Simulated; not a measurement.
# Barriers and T(E) in SiC/Be2C/ZrN, part 5 of 6

Wanted: barrier heights, local density of states and T(E) for SiC/Be2C/ZrN. The semiconductor is SiC zinc blende(111), undoped, with its far face capped by hydrogen, and the metal is ZrN rock salt(111), with Be2C fluorite(111) between them (whole trilayers). After relaxation the nearest pair at the metal is Zr–Be at 2.57 Å, at a slant. The common net has a side of 3.079 Å, which strains the semiconductor by -0.6 %, the layer between by +0.6 % and the metal by -5.3 %, against typed lattice constants near PBE's. The first steps treat the bulk crystals alone.

PBE DFT, plane waves, PAW files (the session's first sound run).

So far. Step 4 (Relaxation): The largest force component on a free atom ends at 0.0100 eV/Å. At one or more of this run's solves the program warned of density in the dipole ramp over its bound, where dipole, forces and levels can be off. Step 5 (The contact's transmission, atomic planes in the …): The semiconductor's channels close between -0.90 and +0.45 eV.

**6. The contact's transmission, atomic planes in the barrier 9, gap between the electrodes 10.3 Å**

Level of this step: PBE DFT, plane waves, PAW files; ballistic transmission by layer matching between semi-infinite leads.

System of this step: SiC/Be2C/ZrN. The cell holds 37 atoms: 10 C, 7 Si, 6 Be, 7 Zr, 6 N and 1 H. Cell: a = 3.079 Å, b = 3.079 Å, c = 57.869 Å, α = 90.0°, β = 90.0°, γ = 120.0°. Regions: left electrode, 14 atoms (7 C and 7 Si); barrier, 9 atoms (6 Be and 3 C); right electrode, 13 atoms (7 Zr and 6 N). Vacuum lies along c.

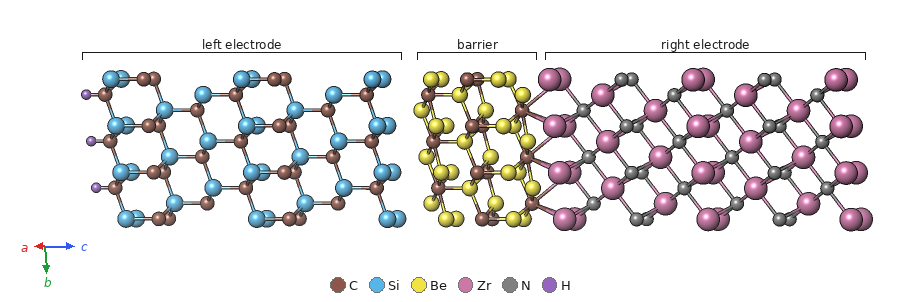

The cell of this step (carbon brown, silicon blue, beryllium yellow, zirconium pink, nitrogen grey, hydrogen purple). Bonds to atoms that aren't drawn are left out. 1×3×1 cells are drawn. Some periodic images of atoms are drawn too.

A thicker layer between them.

Contents of input.yaml:

```yaml
crystal:
  lattice:
    - [3.079, 0.0, 0.0]
    - [-1.5395, 2.6664922183, 0.0]
    - [0.0, 0.0, 57.8694639417]
  atoms:
    - { symbol: C, position: [0.66666667, 0.33333333, 0.1399701924] }
    - { symbol: Si, position: [0.0, 0.0, 0.1509657606] }
    - { symbol: C, position: [0.0, 0.0, 0.1837179787] }
    - { symbol: Si, position: [0.33333333, 0.66666667, 0.194713547] }
    - { symbol: C, position: [0.33333333, 0.66666667, 0.227465765] }
    - { symbol: Si, position: [0.66666667, 0.33333333, 0.2384613333] }
    - { symbol: C, position: [0.66666667, 0.33333333, 0.2712135514] }
    - { symbol: Si, position: [0.0, 0.0, 0.2822091196] }
    - { symbol: C, position: [0.0, 0.0, 0.3149613377] }
    - { symbol: Si, position: [0.33333333, 0.66666667, 0.325956906] }
    - { symbol: C, position: [0.33333333, 0.66666667, 0.3587091241] }
    - { symbol: Si, position: [0.66666667, 0.33333333, 0.3697046923] }
    - { symbol: C, position: [0.66666667, 0.33333333, 0.4025226775] }
    - { symbol: Si, position: [0.0, 0.0, 0.4133768805] }
    - { symbol: Be, position: [0.33333333, 0.66666667, 0.4527008734] }
    - { symbol: C, position: [0.66666667, 0.33333333, 0.4645992563] }
    - { symbol: Be, position: [0.0, 0.0, 0.4723534917] }
    - { symbol: Be, position: [0.66666667, 0.33333333, 0.4959972407] }
    - { symbol: C, position: [0.0, 0.0, 0.5086630604] }
    - { symbol: Be, position: [0.33333333, 0.66666667, 0.5170613181] }
    - { symbol: Be, position: [0.0, 0.0, 0.5399855035] }
    - { symbol: C, position: [0.33333333, 0.66666667, 0.5536299302] }
    - { symbol: Be, position: [0.66666667, 0.33333333, 0.5592916484] }
    - { symbol: Zr, position: [0.0, 0.0, 0.591343216] }
    - { symbol: "N", position: [0.33333333, 0.66666667, 0.6154828798] }
    - { symbol: Zr, position: [0.66666667, 0.33333333, 0.6397358049] }
    - { symbol: "N", position: [0.0, 0.0, 0.663666035] }
    - { symbol: Zr, position: [0.33333333, 0.66666667, 0.687596265] }
    - { symbol: "N", position: [0.66666667, 0.33333333, 0.711526495] }
    - { symbol: Zr, position: [0.0, 0.0, 0.7354567251] }
    - { symbol: "N", position: [0.33333333, 0.66666667, 0.7593869551] }
    - { symbol: Zr, position: [0.66666667, 0.33333333, 0.7833171852] }
    - { symbol: "N", position: [0.0, 0.0, 0.8072474152] }
    - { symbol: Zr, position: [0.33333333, 0.66666667, 0.8311776453] }
    - { symbol: "N", position: [0.66666667, 0.33333333, 0.8551078753] }
    - { symbol: Zr, position: [0.0, 0.0, 0.8790381054] }
    - { symbol: H, position: [0.66666667, 0.33333333, 0.1209618946] }
kpoints:
  mp_grid: { grid: [12, 12, 1] }
scf:
  occupations: { method: fermi_dirac, width: 0.1 }
  max_iter: 150
hamiltonian:
  xc: pbe
efield:
  axis: 3
  dipole_correction: true
output:
  transmission:
    kmesh: [18, 18]
    e_range: [-2.5, 2.5]
    de: 0.05
    leads: [[5, 7], [29, 31]]
  dos: { projected: true, e_range: [-6, 5], de: 0.05 }
  write_potential: true
  write_density: true
  volumetric_format: npy
```

Launch:

```sh
dft run input.yaml --threads 4 --pin off --max-ram 16384MiB --backend cpu --events-out ev --progress --plain --runs-dir out
```

Numbers of over 12 decimals in the logs are rounded to 6 here.

What it wrote:

```text
[...]
Crystal: 37 atoms, lattice volume = 475.116 Å³
Basis set: ecut = 420 eV, 9241 PW (Γ)
Bands: 135, of which v1, the nominal top of the filled ones, is band 98 counted from 1 (97 counted from 0)
Symmetry: 6 space group operations
[...]
k-points: 19 of 144 (time reversal used)
[...]
SCF iter   1: F=—  HF=-39145.311637 eV  |F-HF|=—  |Δ(HF+E_count)|=         —  Δρ=1.26e-2  dr2=9.60e1  ethr=1.77e-3  p=-0.195 e·Å  D=-7.42e-2 V/Å  ΔV_dip=4.29 eV  dr2_dipole=1.44e2  V_vac-E_F(+/−)=5.58/1.36 eV  ⟨swp⟩=10.1  Hψ=15257  notcnv=0  defer=133
[...]
SCF iter  14: F=-39144.543158 eV  HF=-39144.543158 eV  |F-HF|=6.01e-8  |Δ(HF+E_count)|=   1.78e-9  Δρ=1.72e-6  dr2=6.02e-8  ethr=5.13e-11  p=-0.057 e·Å  D=-2.16e-2 V/Å  ΔV_dip=1.25 eV  dr2_dipole=2.25e-8  V_vac-E_F(+/−)=4.47/3.25 eV  ⟨swp⟩=17.9  Hψ=13250  notcnv=0
[...]
SCF 1 converged in 14 iterations: F = -39144.543158 eV  dr2 = 6.02e-8
[...]
transmission: 189 of 1887 steps passed
transmission: 378 of 1887 steps passed
[...]
transmission: 1887 of 1887 steps passed
[...]
SCF converged after 14 iterations
Free energy (F): -39144.543158 eV
[...]
Internal energy: -39144.307475 eV  (E = F + TS)
E sigma→0 (E₀):  -39144.425317 eV
Entropy (-TS):   -0.235683 eV (-6.370 meV/atom)
Fermi energy:    9.719420 eV
Dipole field:    D = -0.021453 V/Å  (p = -0.056329 e·Å, saw-weighted, corrected)
Work function:   Φ+ = 4.4697 eV (in doubt: plateau slope 2.0e-1 eV/Å)   Φ− = 3.2579 eV
[...]
--- Band table (eV; the first three rows and the last of 19) ---
  k-point 0: bands = [... 94 lower, 9.0739, 9.4530, 9.7993, 9.7993, 10.0475, 10.1520, 10.1520, 10.2208, ... 33 higher]
  k-point 1: bands = [... 94 lower, 9.0209, 9.3449, 9.6833, 9.9241, 9.9892, 10.1854, 10.2417, 10.2960, ... 33 higher]
  k-point 2: bands = [... 94 lower, 8.6721, 9.0525, 9.4829, 9.8188, 10.1232, 10.2693, 10.3951, 10.5485, ... 33 higher]
  k-point 18: bands = [... 94 lower, 9.5779, 9.6985, 10.6930, 10.7684, 10.8116, 10.8149, 10.9045, 10.9679, ... 33 higher]
--- Transmission ---
  basis      : 73 plane waves across, 51 finite elements along
  points     : 37, standing for a mesh of 18 x 18
[...]
channels       : 0.000000e0 a spin
[...]
slowest decay  : 0.1648 /Å at (0.5000, 0.0000)
[...]
channels       : 1.092593e0 a spin
[...]
slowest decay  : 0.0562 /Å at (0.3333, 0.2778)
  junction   : crystal 0 to crystal 1, 16.96 to 42.38 Å
    transmission   : 0.000000e0 a spin
[...]
```

The job ended after 3.3 min (4 threads of Arm Neoverse V1, shared host; peak memory 2.5 GiB).

Numbers from this step:

```yaml
free_energy: -39144.5432 eV
fermi_energy: 9.719 eV
channels_of_the_upper_lead: 1.093
potential_step_in_the_lower_lead: 5.4 meV
potential_step_in_the_upper_lead: 54 meV
```

One spin. The transmission, zone mean by energy, zero at the Fermi level:

```
energy (eV)  transmission, zone mean
    -2.5000                   0.0353
    -2.4500                   0.0492
    -2.2500                   0.0309
    -2.0000                   0.0501
    -1.7500                   0.0105
    -1.5000                   0.0265
    -1.2500                  0.00555
    -1.0000                  0.00122
    -0.7500                        0
    -0.5000                        0
    -0.2500                        0
     0.0000                        0
     0.2500                        0
     0.5000                   3.7e-4
     0.7500                  0.00350
     1.0000                   0.0113
     1.2500                   0.0358
     1.5000                   0.0933
     1.7500                    0.142
     1.8000                    0.169
     1.9500                    0.100
     2.0000                   0.0811
     2.2500                   0.0327
     2.5000                   0.0351
```

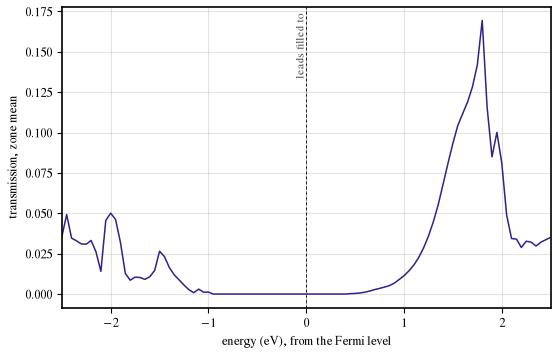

Transmission, zone mean, plotted against energy.

One spin. The open channels, zone mean by energy, zero at the Fermi level:

```
energy (eV)  lower lead  upper lead
     -2.500        1.52       0.201
     -2.000        1.05       0.417
     -1.500       0.472       0.583
     -1.000      0.0463       0.790
     -0.500           0        1.03
      0.000           0        1.09
      0.500     0.00926        1.44
      1.000       0.120        1.59
      1.500       0.306        1.67
      2.000       0.361        1.70
      2.500       0.602        1.74
```

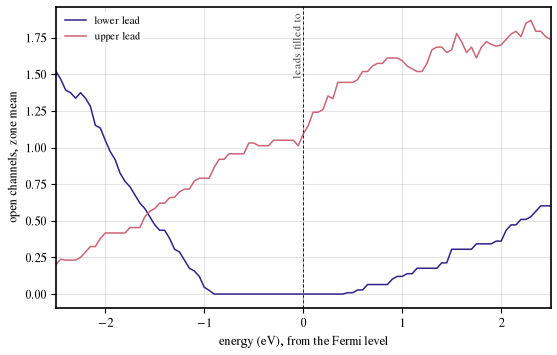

Open channels, zone mean against energy.

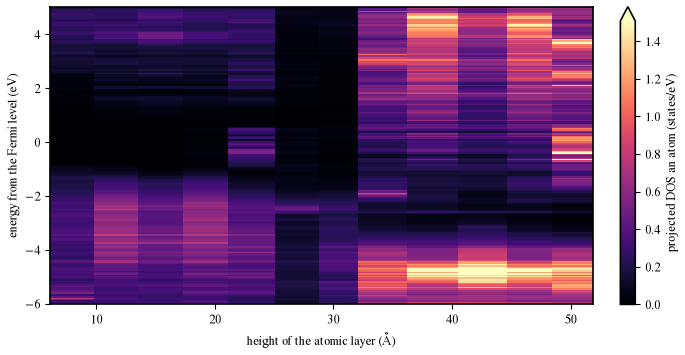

Projected DOS an atom over height of the atomic layer and energy from the Fermi level. Layers: H C Si C Si C Si C Si C Si C Si C Si Be BeC Be C Be Be BeC Zr N Zr N Zr N Zr N Zr N Zr N Zr; projections on atoms miss part of the total, and the computed bands can run out at the top of the range; a column is the mean of 3 neighbouring layers, the last of those left over.

The semiconductor's channels close between -0.95 and +0.45 eV. In the worse lead the potential repeats within 54 meV, which the program flags as too much for a lead, so the metal lead, which has this step, is on the short side. At one or more of this run's solves the program warned of density in the dipole ramp over its bound, where dipole, forces and levels can be off.

**7. The contact's transmission, atomic planes in the barrier 12, gap between the electrodes 12.84 Å**

System of this step: SiC/Be2C/ZrN. The cell holds 40 atoms: 11 C, 7 Si, 8 Be, 7 Zr, 6 N and 1 H. Its edges and angles: a = 3.079 Å, b = 3.079 Å, c = 60.415 Å, α = 90.0°, β = 90.0°, γ = 120.0°. Regions: left electrode, 14 atoms (7 C and 7 Si); barrier, 12 atoms (8 Be and 4 C); right electrode, 13 atoms (7 Zr and 6 N). Vacuum lies along c.

A thicker layer between them.

Contents of input.yaml:

```yaml
crystal:
  lattice:
    - [3.079, 0.0, 0.0]
    - [-1.5395, 2.6664922183, 0.0]
    - [0.0, 0.0, 60.4150411331]
  atoms:
    - { symbol: C, position: [0.66666667, 0.33333333, 0.1340725728] }
    - { symbol: Si, position: [0.0, 0.0, 0.1446048447] }
    - { symbol: C, position: [0.0, 0.0, 0.1759770538] }
    - { symbol: Si, position: [0.33333333, 0.66666667, 0.1865093257] }
    - { symbol: C, position: [0.33333333, 0.66666667, 0.2178815348] }
    - { symbol: Si, position: [0.66666667, 0.33333333, 0.2284138067] }
    - { symbol: C, position: [0.66666667, 0.33333333, 0.2597860158] }
    - { symbol: Si, position: [0.0, 0.0, 0.2703182877] }
    - { symbol: C, position: [0.0, 0.0, 0.3016904968] }
    - { symbol: Si, position: [0.33333333, 0.66666667, 0.3122227688] }
    - { symbol: C, position: [0.33333333, 0.66666667, 0.3435949779] }
    - { symbol: Si, position: [0.66666667, 0.33333333, 0.3541272498] }
    - { symbol: C, position: [0.66666667, 0.33333333, 0.3855624549] }
    - { symbol: Si, position: [0.0, 0.0, 0.395959318] }
    - { symbol: Be, position: [0.33333333, 0.66666667, 0.4336264013] }
    - { symbol: C, position: [0.66666667, 0.33333333, 0.4450234479] }
    - { symbol: Be, position: [0.0, 0.0, 0.4524509599] }
    - { symbol: Be, position: [0.66666667, 0.33333333, 0.4750984837] }
    - { symbol: C, position: [0.0, 0.0, 0.4872306313] }
    - { symbol: Be, position: [0.33333333, 0.66666667, 0.4952750299] }
    - { symbol: Be, position: [0.0, 0.0, 0.5172333088] }
    - { symbol: C, position: [0.33333333, 0.66666667, 0.5293654564] }
    - { symbol: Be, position: [0.66666667, 0.33333333, 0.537409855] }
    - { symbol: Be, position: [0.33333333, 0.66666667, 0.5593681339] }
    - { symbol: C, position: [0.66666667, 0.33333333, 0.572437655] }
    - { symbol: Be, position: [0.0, 0.0, 0.5778608177] }
    - { symbol: Zr, position: [0.33333333, 0.66666667, 0.6085618981] }
    - { symbol: "N", position: [0.66666667, 0.33333333, 0.6316844414] }
    - { symbol: Zr, position: [0.0, 0.0, 0.6549154738] }
    - { symbol: "N", position: [0.33333333, 0.66666667, 0.6778374077] }
    - { symbol: Zr, position: [0.66666667, 0.33333333, 0.7007593417] }
    - { symbol: "N", position: [0.0, 0.0, 0.7236812757] }
    - { symbol: Zr, position: [0.33333333, 0.66666667, 0.7466032097] }
    - { symbol: "N", position: [0.66666667, 0.33333333, 0.7695251437] }
    - { symbol: Zr, position: [0.0, 0.0, 0.7924470777] }
    - { symbol: "N", position: [0.33333333, 0.66666667, 0.8153690117] }
    - { symbol: Zr, position: [0.66666667, 0.33333333, 0.8382909457] }
    - { symbol: "N", position: [0.0, 0.0, 0.8612128796] }
    - { symbol: Zr, position: [0.33333333, 0.66666667, 0.8841348136] }
    - { symbol: H, position: [0.66666667, 0.33333333, 0.1158651864] }
kpoints:
  mp_grid: { grid: [12, 12, 1] }
scf:
  occupations: { method: fermi_dirac, width: 0.1 }
  max_iter: 150
hamiltonian:
  xc: pbe
efield:
  axis: 3
  dipole_correction: true
output:
  transmission:
    kmesh: [18, 18]
    e_range: [-2.5, 2.5]
    de: 0.05
    leads: [[5, 7], [32, 34]]
  dos: { projected: true, e_range: [-6, 5], de: 0.05 }
  write_potential: true
  write_density: true
  volumetric_format: npy
```

What it wrote:

```text
[...]
Crystal: 40 atoms, lattice volume = 496.015 Å³
Basis set: ecut = 420 eV, 9657 PW (Γ)
Bands: 142, of which v1, the nominal top of the filled ones, is band 102 counted from 1 (101 counted from 0)
Symmetry: 6 space group operations
[...]
k-points: 19 of 144 (time reversal used)
[...]
points     : 37, standing for a mesh of 18 x 18
[...]
channels       : 0.000000e0 a spin
[...]
slowest decay  : 0.1657 /Å at (0.5000, 0.0000)
[...]
channels       : 1.092593e0 a spin
[...]
slowest decay  : 0.0542 /Å at (0.3333, 0.2778)
  junction   : crystal 0 to crystal 1, 16.96 to 44.93 Å
    transmission   : 0.000000e0 a spin
[...]
[key lines of the parts left out:]
SCF converged after 14 iterations
Free energy (F): -39581.592735 eV
Fermi energy:    9.723119 eV
Dipole field:    D = -0.020378 V/Å  (p = -0.055858 e·Å, saw-weighted, corrected)
Work function:   Φ+ = 4.4370 eV (in doubt: plateau slope 3.5e-1 eV/Å)   Φ− = 3.2638 eV
```

It took 3.6 min on 4 threads; peak memory 2.7 GiB; 14 min of CPU time.

The semiconductor's channels close between -0.95 and +0.45 eV. In the worse lead the potential repeats within 54 meV, which the program flags as too much for a lead, so the metal lead, which has this step, is on the short side. At one or more of this run's solves the program warned of density in the dipole ramp over its bound, where dipole, forces and levels can be off.

**8. Side by side**

Times are for 4 threads of Arm Neoverse V1, shared host. The runs compared:

```
no.  gap between the electrodes (Å)  potential step in the lower lead (meV)     time  memory (GiB)
  1                            7.75                                     2.5  3.2 min           2.3
  2                            10.3                                     5.4  3.3 min           2.5
  3                           12.84                                     7.3  3.6 min           2.7
```

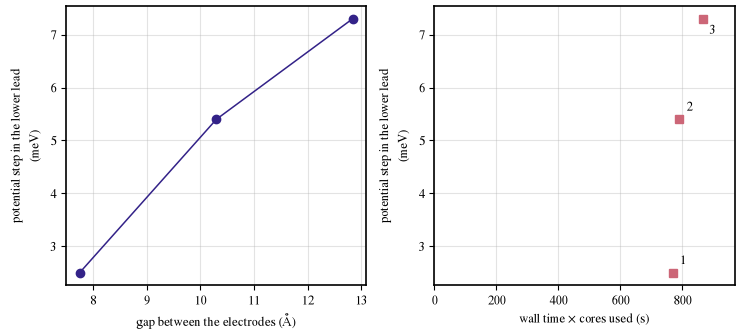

The series as plots; the last panel sets the first result against cost, with the runs numbered as in the table.

The runs together. Table of transmission, zone mean by energy, zero at the Fermi level:

```
energy (eV)     7.75     10.3    12.84
    -2.5000   0.0131   0.0353  0.00283
    -2.4500   0.0273   0.0492   0.0308
    -2.2500  0.00874   0.0309  0.00948
    -2.0500   0.0233   0.0455   0.0498
    -2.0000   0.0186   0.0501   0.0371
    -1.7500  0.00662   0.0105   0.0472
    -1.7000  0.00758   0.0103   0.0590
    -1.5000   0.0209   0.0265   0.0256
    -1.2500  0.00870  0.00555  0.00802
    -1.0000  0.00117  0.00122   7.5e-4
    -0.7500        0        0        0
    -0.5000        0        0        0
    -0.2500        0        0        0
     0.0000        0        0        0
     0.2500        0        0        0
     0.5000   6.1e-4   3.7e-4   2.0e-4
     0.7500  0.00576  0.00350  0.00286
     1.0000   0.0139   0.0113   0.0154
     1.2500   0.0238   0.0358   0.0423
     1.5000   0.0383   0.0933   0.0577
     1.7500   0.0605    0.142   0.0471
     1.8000   0.0710    0.169   0.0301
     2.0000   0.0979   0.0811   0.0165
     2.2500    0.123   0.0327   0.0110
     2.3500    0.131   0.0297   0.0108
     2.5000    0.116   0.0351   0.0150
```

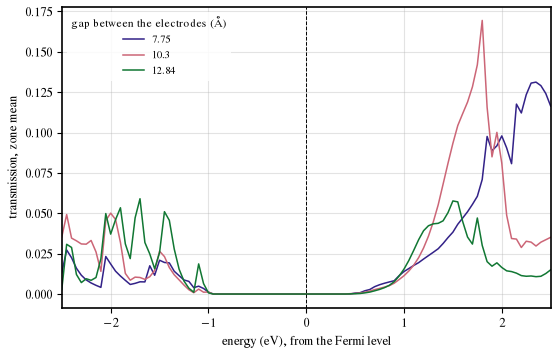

Transmission, zone mean against energy.

(Continued in part 6 of 6.)

[Logs are printed without paths, hosts, clocks, repeated set-up lines and the standing remarks that a program may print on its own settings, such as how far it seeks lower states.]

[Hosts, paths, dates, database ids (printed as entryN), source tags and the programs' standing remarks are cut or masked in the printed files.]
